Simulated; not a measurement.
## Molecular dynamics, with input and output: CH4AlCl (part 1 of 3)

- system: CH4AlCl
- method: RKS PBE0-D4/def2-SVP

It belongs to a series of runs on one base structure; here: dynamics from the highest image of the converged band.

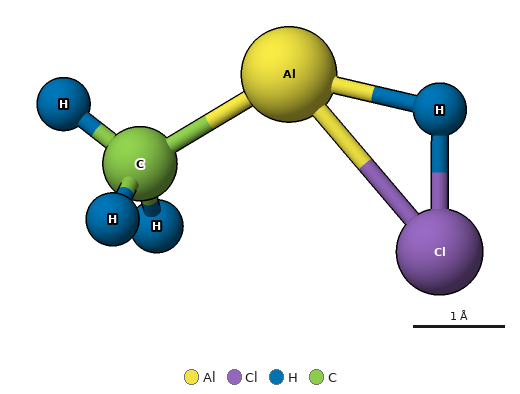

The starting structure (ball-and-stick view, seen at a tilt). Sticks mark near contacts. Bond lengths as drawn: Al–C 1.97 Å, Al–Cl 2.60 Å, Al–H 1.76 Å, Cl–H 1.57 Å and C–H 1.10 Å.

### Summary

| quantity | value |
| --- | --- |
| outcome | finished |
| mean temperature over the second half | 2229 K |
| trajectory | 200 steps, 100 fs |
| ensemble | nve |
| temperature in the input | 100.0 K |
| time step | 0.5 fs |
| potential energy (last step) | −20206.9239 eV |
| mean-field energy (last step) | −20206.8326 eV |
| largest force (length of the vector) (last step) | 2.729 eV/Å |
| hardware | 1 thread of Arm Neoverse V1, 24 GiB of memory available, shared host |
| wall time | 7.4 min |
| peak memory | 0.13 GiB |

### Remarks

So short a trajectory is not equilibrated.

### The input
```yaml
crystal:
  periodic: [false, false, false]
  atoms:
    - { symbol: Al, position_ang: [0.413938, 0.057474, -0.874339] }
    - { symbol: Cl, position_ang: [0.817068, -0.083907, 1.688063] }
    - { symbol: H, position_ang: [1.660173, 0.022429, 0.367928] }
    - { symbol: C, position_ang: [-1.549334, 0.007089, -0.94802] }
    - { symbol: H, position_ang: [-1.922609, -0.886804, -0.419204] }
    - { symbol: H, position_ang: [-1.963907, 0.889273, -0.429574] }
    - { symbol: H, position_ang: [-1.94403, -0.005555, -1.976354] }
basis:
  gaussian: { orbitals: def2-SVP }
hamiltonian:
  xc: pbe0
  dispersion: d4
md:
  timestep: 0.5
  n_steps: 200
  ensemble: nve
  temperature: 100.0
  initial_velocities: maxwell_boltzmann
  seed: 10093
```

Launch command:
```bash
dft run input.yaml --threads 1 --pin off --max-ram 2048MiB --backend cpu --events-out ev --progress --plain --runs-dir out
```

### What the program printed
```
Engine: dft, aarch64-unknown-linux-gnu
Functional definition: PBE0
  parameter a = 0.25
  parameter kappa = 0.804
  parameter beta = 0.06672455060314922
  exchange = (1 - a)*pbe_x(kappa = kappa, mu = beta*pi^2/3) + a*exact_x
  correlation = pbe_c(beta = beta)
724 factors; integrals over basis functions are off by at most 4.6e-4 eV
mean field evaluation 1: about -20200.0824 eV, gradient 4.5e1 eV
mean field evaluation 2: about -20196.1823 eV, gradient 5.4e1 eV
mean field evaluation 4: about -20205.1873 eV, gradient 4.0e0 eV
mean field evaluation 8: about -20205.2603 eV, gradient 1.7e-1 eV
mean field evaluation 16: about -20205.2604 eV, gradient 4.1e-5 eV
mean field -20205.26036922 eV, -742.5296229515 hartree, gradient 4.1e-5 eV, S^2 0.000000; 0 other end points of the search recorded, 0 dependent functions left out
the calculation of the forces begins
reference -20205.26039464 eV, -742.5296238856 hartree; 20, 20 occupied and 50, 50 virtual orbitals, 724 factors
md step     0: t =     0.00 fs  T =   100.0 K  F+E_penalty+E_count = -20205.35938913 eV  E_kin = 0.064630 eV  conserved = -20205.29475913 eV  (26 SCF iters)
these checks for a lower state are left out or cut short: starts, cluster_reference, orbital_swaps, neighbouring_geometries, increment
724 factors; integrals over basis functions are off by at most 4.6e-4 eV
mean field -20205.25893909 eV, -742.5295703953 hartree, gradient 2.3e-5 eV, S^2 0.000000; 0 other end points of the search recorded, 0 dependent functions left out
the calculation of the forces begins
reference -20205.25896453 eV, -742.5295713300 hartree; 20, 20 occupied and 50, 50 virtual orbitals, 724 factors
md step     1: t =     0.50 fs  T =    98.2 K  F+E_penalty+E_count = -20205.35818037 eV  E_kin = 0.063437 eV  conserved = -20205.29474368 eV  (24 SCF iters)
[... from here on the SCF iterations and repeated set-up lines of each step are left out, up to the last step ...]
md step     2: t =     1.00 fs  T =    93.1 K  F+E_penalty+E_count = -20205.35486291 eV  E_kin = 0.060161 eV  conserved = -20205.29470189 eV  (23 SCF iters)
md step     3: t =     1.50 fs  T =    85.8 K  F+E_penalty+E_count = -20205.35009310 eV  E_kin = 0.055447 eV  conserved = -20205.29464639 eV  (24 SCF iters)
md step     4: t =     2.00 fs  T =    77.6 K  F+E_penalty+E_count = -20205.34474184 eV  E_kin = 0.050148 eV  conserved = -20205.29459369 eV  (24 SCF iters)
md step     5: t =     2.50 fs  T =    69.7 K  F+E_penalty+E_count = -20205.33963722 eV  E_kin = 0.045079 eV  conserved = -20205.29455838 eV  (25 SCF iters)
md step     6: t =     3.00 fs  T =    63.1 K  F+E_penalty+E_count = -20205.33533656 eV  E_kin = 0.040789 eV  conserved = -20205.29454798 eV  (25 SCF iters)
md step     7: t =     3.50 fs  T =    57.9 K  F+E_penalty+E_count = -20205.33200853 eV  E_kin = 0.037448 eV  conserved = -20205.29456053 eV  (24 SCF iters)
md step     8: t =     4.00 fs  T =    54.0 K  F+E_penalty+E_count = -20205.32946205 eV  E_kin = 0.034876 eV  conserved = -20205.29458607 eV  (25 SCF iters)
md step     9: t =     4.50 fs  T =    50.6 K  F+E_penalty+E_count = -20205.32730059 eV  E_kin = 0.032690 eV  conserved = -20205.29461094 eV  (25 SCF iters)
md step    10: t =     5.00 fs  T =    47.2 K  F+E_penalty+E_count = -20205.32513514 eV  E_kin = 0.030512 eV  conserved = -20205.29462302 eV  (25 SCF iters)
md step    11: t =     5.50 fs  T =    43.6 K  F+E_penalty+E_count = -20205.32277531 eV  E_kin = 0.028159 eV  conserved = -20205.29461586 eV  (24 SCF iters)
md step    12: t =     6.00 fs  T =    39.8 K  F+E_penalty+E_count = -20205.32033366 eV  E_kin = 0.025744 eV  conserved = -20205.29458996 eV  (23 SCF iters)
md step    13: t =     6.50 fs  T =    36.6 K  F+E_penalty+E_count = -20205.31821527 eV  E_kin = 0.023662 eV  conserved = -20205.29455315 eV  (23 SCF iters)
md step    14: t =     7.00 fs  T =    34.8 K  F+E_penalty+E_count = -20205.31699667 eV  E_kin = 0.022479 eV  conserved = -20205.29451756 eV  (23 SCF iters)
md step    15: t =     7.50 fs  T =    35.2 K  F+E_penalty+E_count = -20205.31723484 eV  E_kin = 0.022739 eV  conserved = -20205.29449604 eV  (24 SCF iters)
md step    16: t =     8.00 fs  T =    38.3 K  F+E_penalty+E_count = -20205.31926495 eV  E_kin = 0.024767 eV  conserved = -20205.29449803 eV  (23 SCF iters)
md step    17: t =     8.50 fs  T =    44.1 K  F+E_penalty+E_count = -20205.32305247 eV  E_kin = 0.028526 eV  conserved = -20205.29452620 eV  (24 SCF iters)
md step    18: t =     9.00 fs  T =    52.0 K  F+E_penalty+E_count = -20205.32815161 eV  E_kin = 0.033576 eV  conserved = -20205.29457516 eV  (24 SCF iters)
md step    19: t =     9.50 fs  T =    60.6 K  F+E_penalty+E_count = -20205.33379034 eV  E_kin = 0.039158 eV  conserved = -20205.29463280 eV  (25 SCF iters)
md step    20: t =    10.00 fs  T =    68.7 K  F+E_penalty+E_count = -20205.33906037 eV  E_kin = 0.044376 eV  conserved = -20205.29468398 eV  (25 SCF iters)
md step    21: t =    10.50 fs  T =    74.9 K  F+E_penalty+E_count = -20205.34315496 eV  E_kin = 0.048440 eV  conserved = -20205.29471526 eV  (27 SCF iters)
md step    22: t =    11.00 fs  T =    78.7 K  F+E_penalty+E_count = -20205.34557911 eV  E_kin = 0.050860 eV  conserved = -20205.29471947 eV  (23 SCF iters)
md step    23: t =    11.50 fs  T =    79.8 K  F+E_penalty+E_count = -20205.34626280 eV  E_kin = 0.051565 eV  conserved = -20205.29469779 eV  (24 SCF iters)
md step    24: t =    12.00 fs  T =    78.7 K  F+E_penalty+E_count = -20205.34553991 eV  E_kin = 0.050880 eV  conserved = -20205.29466000 eV  (24 SCF iters)
md step    25: t =    12.50 fs  T =    76.4 K  F+E_penalty+E_count = -20205.34399757 eV  E_kin = 0.049377 eV  conserved = -20205.29462077 eV  (25 SCF iters)
md step    26: t =    13.00 fs  T =    73.7 K  F+E_penalty+E_count = -20205.34225050 eV  E_kin = 0.047657 eV  conserved = -20205.29459362 eV  (25 SCF iters)
md step    27: t =    13.50 fs  T =    71.4 K  F+E_penalty+E_count = -20205.34072706 eV  E_kin = 0.046140 eV  conserved = -20205.29458662 eV  (25 SCF iters)
md step    28: t =    14.00 fs  T =    69.5 K  F+E_penalty+E_count = -20205.33954571 eV  E_kin = 0.044947 eV  conserved = -20205.29459882 eV  (24 SCF iters)
md step    29: t =    14.50 fs  T =    67.9 K  F+E_penalty+E_count = -20205.33852843 eV  E_kin = 0.043907 eV  conserved = -20205.29462131 eV  (25 SCF iters)
md step    30: t =    15.00 fs  T =    66.1 K  F+E_penalty+E_count = -20205.33733775 eV  E_kin = 0.042697 eV  conserved = -20205.29464113 eV  (25 SCF iters)
md step    31: t =    15.50 fs  T =    63.5 K  F+E_penalty+E_count = -20205.33567734 eV  E_kin = 0.041031 eV  conserved = -20205.29464635 eV  (24 SCF iters)
md step    32: t =    16.00 fs  T =    60.1 K  F+E_penalty+E_count = -20205.33347835 eV  E_kin = 0.038848 eV  conserved = -20205.29463017 eV  (23 SCF iters)
md step    33: t =    16.50 fs  T =    56.3 K  F+E_penalty+E_count = -20205.33100606 eV  E_kin = 0.036413 eV  conserved = -20205.29459300 eV  (24 SCF iters)
md step    34: t =    17.00 fs  T =    53.1 K  F+E_penalty+E_count = -20205.32885354 eV  E_kin = 0.034311 eV  conserved = -20205.29454226 eV  (23 SCF iters)
md step    35: t =    17.50 fs  T =    51.6 K  F+E_penalty+E_count = -20205.32782447 eV  E_kin = 0.033334 eV  conserved = -20205.29449029 eV  (24 SCF iters)
md step    36: t =    18.00 fs  T =    53.1 K  F+E_penalty+E_count = -20205.32873876 eV  E_kin = 0.034288 eV  conserved = -20205.29445077 eV  (23 SCF iters)
md step    37: t =    18.50 fs  T =    58.5 K  F+E_penalty+E_count = -20205.33221750 eV  E_kin = 0.037783 eV  conserved = -20205.29443453 eV  (25 SCF iters)
md step    38: t =    19.00 fs  T =    68.2 K  F+E_penalty+E_count = -20205.33851396 eV  E_kin = 0.044068 eV  conserved = -20205.29444581 eV  (25 SCF iters)
md step    39: t =    19.50 fs  T =    82.0 K  F+E_penalty+E_count = -20205.34744904 eV  E_kin = 0.052969 eV  conserved = -20205.29448009 eV  (25 SCF iters)
md step    40: t =    20.00 fs  T =    99.0 K  F+E_penalty+E_count = -20205.35848219 eV  E_kin = 0.063957 eV  conserved = -20205.29452562 eV  (24 SCF iters)
md step    41: t =    20.50 fs  T =   118.1 K  F+E_penalty+E_count = -20205.37090114 eV  E_kin = 0.076335 eV  conserved = -20205.29456602 eV  (24 SCF iters)
md step    42: t =    21.00 fs  T =   138.5 K  F+E_penalty+E_count = -20205.38407700 eV  E_kin = 0.089491 eV  conserved = -20205.29458633 eV  (25 SCF iters)
md step    43: t =    21.50 fs  T =   159.6 K  F+E_penalty+E_count = -20205.39769748 eV  E_kin = 0.103119 eV  conserved = -20205.29457810 eV  (26 SCF iters)
md step    44: t =    22.00 fs  T =   181.6 K  F+E_penalty+E_count = -20205.41189828 eV  E_kin = 0.117356 eV  conserved = -20205.29454251 eV  (26 SCF iters)
md step    45: t =    22.50 fs  T =   205.4 K  F+E_penalty+E_count = -20205.42724466 eV  E_kin = 0.132755 eV  conserved = -20205.29448989 eV  (25 SCF iters)
md step    46: t =    23.00 fs  T =   232.3 K  F+E_penalty+E_count = -20205.44457193 eV  E_kin = 0.150137 eV  conserved = -20205.29443538 eV  (30 SCF iters)
md step    47: t =    23.50 fs  T =   263.6 K  F+E_penalty+E_count = -20205.46475106 eV  E_kin = 0.170358 eV  conserved = -20205.29439288 eV  (30 SCF iters)
md step    48: t =    24.00 fs  T =   300.3 K  F+E_penalty+E_count = -20205.48847692 eV  E_kin = 0.194108 eV  conserved = -20205.29436892 eV  (30 SCF iters)
md step    49: t =    24.50 fs  T =   343.2 K  F+E_penalty+E_count = -20205.51616726 eV  E_kin = 0.221807 eV  conserved = -20205.29436062 eV  (29 SCF iters)
md step    50: t =    25.00 fs  T =   392.5 K  F+E_penalty+E_count = -20205.54800740 eV  E_kin = 0.253649 eV  conserved = -20205.29435795 eV  (30 SCF iters)
md step    51: t =    25.50 fs  T =   448.3 K  F+E_penalty+E_count = -20205.58410977 eV  E_kin = 0.289762 eV  conserved = -20205.29434802 eV  (30 SCF iters)
md step    52: t =    26.00 fs  T =   511.2 K  F+E_penalty+E_count = -20205.62471552 eV  E_kin = 0.330395 eV  conserved = -20205.29432100 eV  (29 SCF iters)
md step    53: t =    26.50 fs  T =   581.9 K  F+E_penalty+E_count = -20205.67035411 eV  E_kin = 0.376081 eV  conserved = -20205.29427343 eV  (29 SCF iters, 3 dispersion substeps)
md step    54: t =    27.00 fs  T =   661.8 K  F+E_penalty+E_count = -20205.72190304 eV  E_kin = 0.427694 eV  conserved = -20205.29420934 eV  (29 SCF iters, 3 dispersion substeps)
md step    55: t =    27.50 fs  T =   752.6 K  F+E_penalty+E_count = -20205.78052838 eV  E_kin = 0.486389 eV  conserved = -20205.29413960 eV  (30 SCF iters, 3 dispersion substeps)
md step    56: t =    28.00 fs  T =   856.3 K  F+E_penalty+E_count = -20205.84751681 eV  E_kin = 0.553437 eV  conserved = -20205.29407949 eV  (29 SCF iters, 3 dispersion substeps)
md step    57: t =    28.50 fs  T =   974.8 K  F+E_penalty+E_count = -20205.92403720 eV  E_kin = 0.629991 eV  conserved = -20205.29404586 eV  (29 SCF iters, 3 dispersion substeps)
md step    58: t =    29.00 fs  T =  1109.1 K  F+E_penalty+E_count = -20206.01088195 eV  E_kin = 0.716829 eV  conserved = -20205.29405254 eV  (29 SCF iters, 3 dispersion substeps)
md step    59: t =    29.50 fs  T =  1259.7 K  F+E_penalty+E_count = -20206.10825167 eV  E_kin = 0.814144 eV  conserved = -20205.29410767 eV  (29 SCF iters, 3 dispersion substeps)
md step    60: t =    30.00 fs  T =  1425.7 K  F+E_penalty+E_count = -20206.21563455 eV  E_kin = 0.921423 eV  conserved = -20205.29421127 eV  (30 SCF iters, 3 dispersion substeps)
md step    61: t =    30.50 fs  T =  1605.2 K  F+E_penalty+E_count = -20206.33181326 eV  E_kin = 1.037458 eV  conserved = -20205.29435523 eV  (29 SCF iters, 3 dispersion substeps)
md step    62: t =    31.00 fs  T =  1795.6 K  F+E_penalty+E_count = -20206.45499583 eV  E_kin = 1.160469 eV  conserved = -20205.29452641 eV  (26 SCF iters, 3 dispersion substeps)
md step    63: t =    31.50 fs  T =  1993.4 K  F+E_penalty+E_count = -20206.58302207 eV  E_kin = 1.288310 eV  conserved = -20205.29471206 eV  (28 SCF iters, 3 dispersion substeps)
md step    64: t =    32.00 fs  T =  2195.1 K  F+E_penalty+E_count = -20206.71357024 eV  E_kin = 1.418662 eV  conserved = -20205.29490829 eV  (28 SCF iters, 3 dispersion substeps)
md step    65: t =    32.50 fs  T =  2397.0 K  F+E_penalty+E_count = -20206.84426723 eV  E_kin = 1.549160 eV  conserved = -20205.29510741 eV  (28 SCF iters, 3 dispersion substeps)
md step    66: t =    33.00 fs  T =  2595.4 K  F+E_penalty+E_count = -20206.97272273 eV  E_kin = 1.677404 eV  conserved = -20205.29531850 eV  (28 SCF iters, 3 dispersion substeps)
md step    67: t =    33.50 fs  T =  2786.5 K  F+E_penalty+E_count = -20207.09643828 eV  E_kin = 1.800893 eV  conserved = -20205.29554566 eV  (28 SCF iters, 3 dispersion substeps)
md step    68: t =    34.00 fs  T =  2966.0 K  F+E_penalty+E_count = -20207.21273776 eV  E_kin = 1.916957 eV  conserved = -20205.29578028 eV  (28 SCF iters, 3 dispersion substeps)
md step    69: t =    34.50 fs  T =  3129.8 K  F+E_penalty+E_count = -20207.31882116 eV  E_kin = 2.022807 eV  conserved = -20205.29601415 eV  (28 SCF iters, 3 dispersion substeps)
md step    70: t =    35.00 fs  T =  3273.6 K  F+E_penalty+E_count = -20207.41192420 eV  E_kin = 2.115702 eV  conserved = -20205.29622233 eV  (28 SCF iters, 3 dispersion substeps)
md step    71: t =    35.50 fs  T =  3393.5 K  F+E_penalty+E_count = -20207.48962426 eV  E_kin = 2.193243 eV  conserved = -20205.29638078 eV  (28 SCF iters, 3 dispersion substeps)
md step    72: t =    36.00 fs  T =  3487.1 K  F+E_penalty+E_count = -20207.55016903 eV  E_kin = 2.253696 eV  conserved = -20205.29647258 eV  (28 SCF iters, 3 dispersion substeps)
md step    73: t =    36.50 fs  T =  3552.9 K  F+E_penalty+E_count = -20207.59272904 eV  E_kin = 2.296238 eV  conserved = -20205.29649106 eV  (28 SCF iters, 3 dispersion substeps)
md step    74: t =    37.00 fs  T =  3591.3 K  F+E_penalty+E_count = -20207.61750310 eV  E_kin = 2.321062 eV  conserved = -20205.29644096 eV  (28 SCF iters, 3 dispersion substeps)
md step    75: t =    37.50 fs  T =  3604.1 K  F+E_penalty+E_count = -20207.62565407 eV  E_kin = 2.329319 eV  conserved = -20205.29633518 eV  (28 SCF iters, 3 dispersion substeps)
md step    76: t =    38.00 fs  T =  3594.2 K  F+E_penalty+E_count = -20207.61909474 eV  E_kin = 2.322901 eV  conserved = -20205.29619418 eV  (28 SCF iters, 3 dispersion substeps)
md step    77: t =    38.50 fs  T =  3565.1 K  F+E_penalty+E_count = -20207.60016058 eV  E_kin = 2.304122 eV  conserved = -20205.29603849 eV  (28 SCF iters, 3 dispersion substeps)
md step    78: t =    39.00 fs  T =  3520.6 K  F+E_penalty+E_count = -20207.57126491 eV  E_kin = 2.275378 eV  conserved = -20205.29588691 eV  (28 SCF iters, 3 dispersion substeps)
md step    79: t =    39.50 fs  T =  3464.1 K  F+E_penalty+E_count = -20207.53461297 eV  E_kin = 2.238860 eV  conserved = -20205.29575284 eV  (28 SCF iters, 3 dispersion substeps)
md step    80: t =    40.00 fs  T =  3398.4 K  F+E_penalty+E_count = -20207.49203517 eV  E_kin = 2.196393 eV  conserved = -20205.29564235 eV  (28 SCF iters, 3 dispersion substeps)
md step    81: t =    40.50 fs  T =  3325.7 K  F+E_penalty+E_count = -20207.44496623 eV  E_kin = 2.149412 eV  conserved = -20205.29555408 eV  (25 SCF iters, 3 dispersion substeps)
md step    82: t =    41.00 fs  T =  3247.8 K  F+E_penalty+E_count = -20207.39454652 eV  E_kin = 2.099066 eV  conserved = -20205.29548100 eV  (28 SCF iters, 3 dispersion substeps)
md step    83: t =    41.50 fs  T =  3166.3 K  F+E_penalty+E_count = -20207.34176224 eV  E_kin = 2.046348 eV  conserved = -20205.29541377 eV  (28 SCF iters, 3 dispersion substeps)
md step    84: t =    42.00 fs  T =  3082.5 K  F+E_penalty+E_count = -20207.28756817 eV  E_kin = 1.992225 eV  conserved = -20205.29534331 eV  (28 SCF iters, 3 dispersion substeps)
md step    85: t =    42.50 fs  T =  2998.2 K  F+E_penalty+E_count = -20207.23298906 eV  E_kin = 1.937724 eV  conserved = -20205.29526551 eV  (28 SCF iters, 3 dispersion substeps)
md step    86: t =    43.00 fs  T =  2915.0 K  F+E_penalty+E_count = -20207.17915960 eV  E_kin = 1.883975 eV  conserved = -20205.29518481 eV  (28 SCF iters, 3 dispersion substeps)
md step    87: t =    43.50 fs  T =  2834.8 K  F+E_penalty+E_count = -20207.12725113 eV  E_kin = 1.832137 eV  conserved = -20205.29511397 eV  (28 SCF iters, 3 dispersion substeps)
md step    88: t =    44.00 fs  T =  2759.1 K  F+E_penalty+E_count = -20207.07828341 eV  E_kin = 1.783215 eV  conserved = -20205.29506811 eV  (28 SCF iters, 3 dispersion substeps)
md step    89: t =    44.50 fs  T =  2688.9 K  F+E_penalty+E_count = -20207.03289610 eV  E_kin = 1.737838 eV  conserved = -20205.29505827 eV  (28 SCF iters, 3 dispersion substeps)
md step    90: t =    45.00 fs  T =  2624.3 K  F+E_penalty+E_count = -20206.99118491 eV  E_kin = 1.696099 eV  conserved = -20205.29508575 eV  (28 SCF iters, 3 dispersion substeps)
md step    91: t =    45.50 fs  T =  2564.7 K  F+E_penalty+E_count = -20206.95268460 eV  E_kin = 1.657544 eV  conserved = -20205.29514077 eV  (28 SCF iters, 3 dispersion substeps)
md step    92: t =    46.00 fs  T =  2508.6 K  F+E_penalty+E_count = -20206.91651309 eV  E_kin = 1.621306 eV  conserved = -20205.29520715 eV  (28 SCF iters, 3 dispersion substeps)
md step    93: t =    46.50 fs  T =  2454.5 K  F+E_penalty+E_count = -20206.88161173 eV  E_kin = 1.586343 eV  conserved = -20205.29526836 eV  (28 SCF iters, 3 dispersion substeps)
md step    94: t =    47.00 fs  T =  2400.9 K  F+E_penalty+E_count = -20206.84698637 eV  E_kin = 1.551673 eV  conserved = -20205.29531364 eV  (28 SCF iters, 3 dispersion substeps)
md step    95: t =    47.50 fs  T =  2346.5 K  F+E_penalty+E_count = -20206.81188175 eV  E_kin = 1.516544 eV  conserved = -20205.29533772 eV  (28 SCF iters, 3 dispersion substeps)
md step    96: t =    48.00 fs  T =  2290.8 K  F+E_penalty+E_count = -20206.77591102 eV  E_kin = 1.480571 eV  conserved = -20205.29534043 eV  (28 SCF iters, 3 dispersion substeps)
md step    97: t =    48.50 fs  T =  2234.0 K  F+E_penalty+E_count = -20206.73917800 eV  E_kin = 1.443849 eV  conserved = -20205.29532856 eV  (28 SCF iters, 3 dispersion substeps)
md step    98: t =    49.00 fs  T =  2177.0 K  F+E_penalty+E_count = -20206.70229273 eV  E_kin = 1.406978 eV  conserved = -20205.29531497 eV  (28 SCF iters, 3 dispersion substeps)
md step    99: t =    49.50 fs  T =  2120.9 K  F+E_penalty+E_count = -20206.66607626 eV  E_kin = 1.370757 eV  conserved = -20205.29531974 eV  (26 SCF iters, 3 dispersion substeps)
md step   100: t =    50.00 fs  T =  2066.6 K  F+E_penalty+E_count = -20206.63100440 eV  E_kin = 1.335640 eV  conserved = -20205.29536478 eV  (28 SCF iters, 3 dispersion substeps)
md step   101: t =    50.50 fs  T =  2013.4 K  F+E_penalty+E_count = -20206.59669860 eV  E_kin = 1.301234 eV  conserved = -20205.29546484 eV  (28 SCF iters, 3 dispersion substeps)
md step   102: t =    51.00 fs  T =  1959.1 K  F+E_penalty+E_count = -20206.56176951 eV  E_kin = 1.266146 eV  conserved = -20205.29562338 eV  (28 SCF iters, 3 dispersion substeps)
md step   103: t =    51.50 fs  T =  1900.3 K  F+E_penalty+E_count = -20206.52399123 eV  E_kin = 1.228162 eV  conserved = -20205.29582887 eV  (28 SCF iters, 3 dispersion substeps)
```
